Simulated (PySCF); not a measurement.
## NMR shielding calculation of C₂H₃BrF₂

C₂H₃BrF₂, SMILES CC(F)(F)Br, computed with GIAO PBE0/pcSseg-1 NMR shielding, non-relativistic, gas phase (PySCF 2.14.0).

The geometry comes from this level: GFN2-xTB, MD frame at 10600.5 fs, 500 K. Figures and captions count atoms from 1; the log counts them from 0 in places.

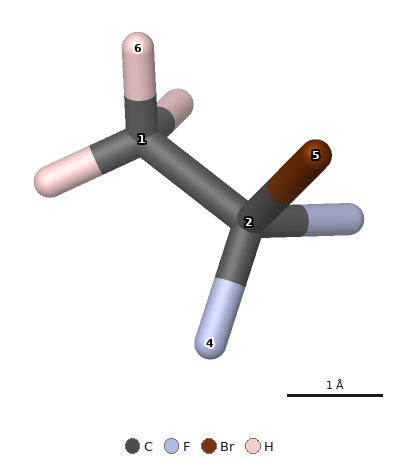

Fig. 1: The structure as given in the input (stick view, seen at an oblique angle; atoms are numbered from 1 in the order of the input). Bond lengths as drawn: Br–C 2.07 Å, C–C 1.53 Å, C–F 1.33 to 1.35 Å and C–H 1.05 to 1.08 Å.

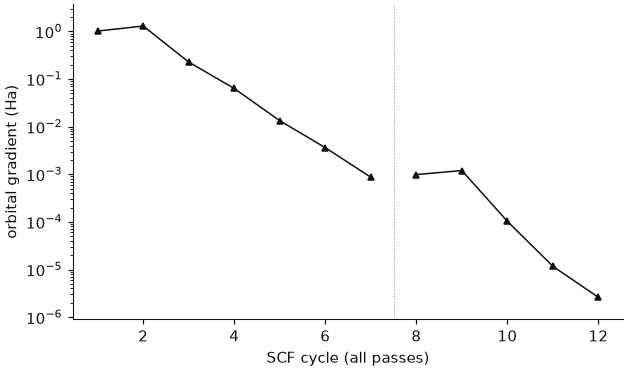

Fig. 2: Convergence of the self-consistent field: orbital gradient against the SCF cycle. The dotted line marks the change from a coarse to the final integration grid. The first 7 cycles use a coarse grid, the final grid takes over at cycle 8, and the field converges after 12 cycles in all.

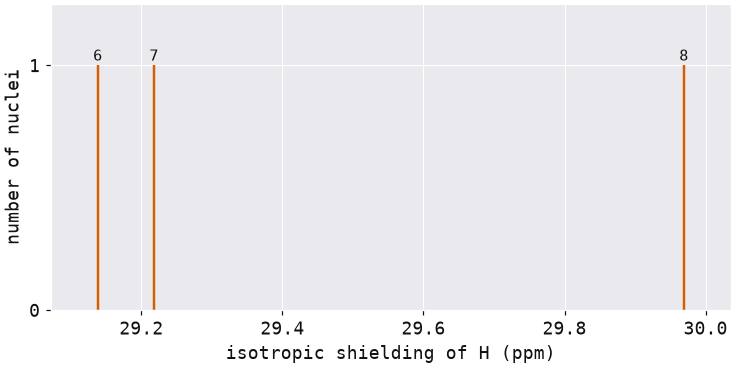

Fig. 3: Isotropic shieldings of the hydrogen nuclei in this fixed geometry, labelled by atom number; shielding grows to the right, so chemical shift grows to the left. The least shielded is H6 (29.1 ppm), the most shielded H8 (30.0 ppm).

The input that produced these results follows, with the program's output.

## Input file
```
{"job": {"kind": "nmr", "xc": "PBE0", "basis": "pcSseg-1", "pop": false}, "charge": 0, "multiplicity": 1}
C      0.432775    -5.120107     2.421747
C      1.250414    -3.905895     2.883054
F      2.403797    -3.875117     2.221529
F      1.501709    -3.968963     4.204897
Br     0.298240    -2.123261     2.450360
H     -0.351101    -4.832342     1.732648
H      0.045664    -5.757548     3.196307
H      1.046962    -5.610101     1.723161
```

The first line tells a small driver script what to run in PySCF; the rest is the geometry in Å.

Launched with:
```bash
OMP_NUM_THREADS=1 python <driver script> task.json out
```

## What the program printed
```
coarse grid: 35712 points
cycle   1  E = -2850.8453095042  dE = -6.402e-01  |g| = 1.014e+00  |ddm| = 2.431e+00
cycle   2  E = -2850.6841968853  dE =  1.611e-01  |g| = 1.294e+00  |ddm| = 1.095e+00
cycle   3  E = -2850.9620081965  dE = -2.778e-01  |g| = 2.265e-01  |ddm| = 7.848e-01
cycle   4  E = -2850.9697815579  dE = -7.773e-03  |g| = 6.315e-02  |ddm| = 1.748e-01
cycle   5  E = -2850.9704157260  dE = -6.342e-04  |g| = 1.329e-02  |ddm| = 6.248e-02
cycle   6  E = -2850.9704539204  dE = -3.819e-05  |g| = 3.617e-03  |ddm| = 1.575e-02
cycle   7  E = -2850.9704565845  dE = -2.664e-06  |g| = 8.636e-04  |ddm| = 3.309e-03
final grid: 74816 points
cycle   8  E = -2850.9705127350  dE =  1.946e-08  |g| = 9.835e-04  |ddm| = 1.319e-03
cycle   9  E = -2850.9705126567  dE =  7.830e-08  |g| = 1.196e-03  |ddm| = 1.423e-03
cycle  10  E = -2850.9705129303  dE = -2.736e-07  |g| = 1.027e-04  |ddm| = 7.711e-04
cycle  11  E = -2850.9705129322  dE = -1.835e-09  |g| = 1.169e-05  |ddm| = 6.997e-05
cycle  12  E = -2850.9705129322  dE = -2.728e-12  |g| = 2.602e-06  |ddm| = 8.850e-06
converged SCF energy = -2850.9705129322

GIAO shielding tensors (ppm)
atom      isotropic    diamagn.    paramagn.     s11        s22        s33       span
  0 C      150.229     254.467    -104.238    114.825    132.079    203.783     88.958
  1 C       34.839     244.366    -209.526     20.377     30.424     53.717     33.339
  2 F      190.712     475.777    -285.065    141.973    171.489    258.673    116.700
  3 F      199.908     465.058    -265.150    131.504    201.782    266.437    134.932
  4 Br    1446.552    3127.637   -1681.085    636.546    711.381   2991.729   2355.183
  5 H       29.138      33.001      -3.863     24.310     29.746     33.357      9.047
  6 H       29.218      24.682       4.536     25.631     26.677     35.346      9.715
  7 H       29.969      27.565       2.404     26.359     28.356     35.192      8.833
```

## Key numbers

```tsv
quantity	value
outcome	converged
total energy	−2850.970513 hartree
HOMO	−8.41 eV
LUMO	−1.21 eV
dipole moment	2.35 D
isotropic shielding, C	34.8 to 150.2 ppm
isotropic shielding, F	190.7 to 199.9 ppm
isotropic shielding, Br	1446.6 ppm
isotropic shielding, H	29.1 to 30.0 ppm
hardware	1 CPU thread, shared host
wall time	6.5 s
peak memory	0.67 GiB
```

## Notes

Spin–orbit coupling is left out, which matters for the heavy atoms.

Hardware used: one thread of AMD EPYC 7B13. The machine was shared with other jobs.
